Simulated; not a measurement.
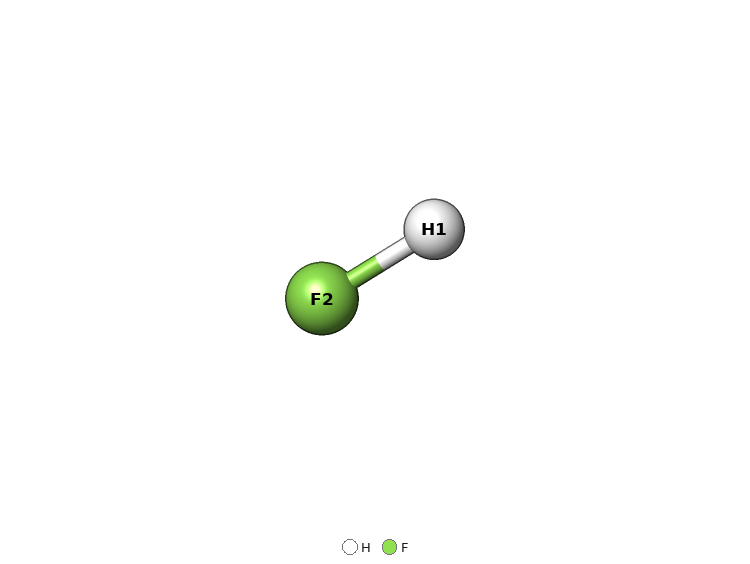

Sticks follow a distance rule. Harmonic vibrations computed with RKS PBE0-D4/def2-TZVP at a stationary point of the same level.

**Minimum or transition state?**

A minimum: no imaginary frequency, and the lowest mode lies at 4153 cm⁻¹.

**How many vibrational modes are there, and where do they lie?**

1 modes: 4153 cm⁻¹.

The PBE0-D4/def2-TZVP vibrational analysis behind this (2 atoms in its input) took 2.9 s (wall time) on 4 threads of Intel Xeon at 2.5 GHz. The host was shared with other jobs. The program was a development build.
